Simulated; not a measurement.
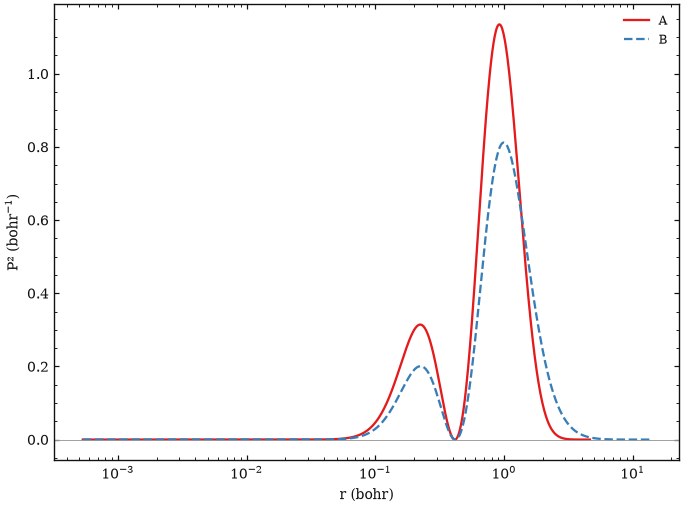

Two charge states of plutonium were computed: Pu in [Rn] 5f6 7s2 (high spin); Pu⁸⁺ in [Xe] 4f14 5d10 5f1 6s1 6p6 (high spin). Method: scalar-relativistic Kohn-Sham, LDA (Slater exchange, Perdew-Wang correlation), spin-polarised, spherical densities, finite nucleus; computed with the in-house radial solver.

The plot shows P² of the 5f up orbital in both runs (large components where relativistic).

Q: Assign A and B.

Answer: A is Pu⁸⁺ in [Xe] 4f14 5d10 5f1 6s1 6p6 (high spin) (⟨r⟩ = 1.07 bohr, eigenvalue −112.9 eV); B is Pu in [Rn] 5f6 7s2 (high spin) (⟨r⟩ = 1.41 bohr, eigenvalue −3.03 eV). Fewer electrons screen less, so the orbital shrinks.

Cost: of two timed runs behind this, the shorter took 0.24 s of wall time and the longer 2.8 s, on one thread (processor not recorded).
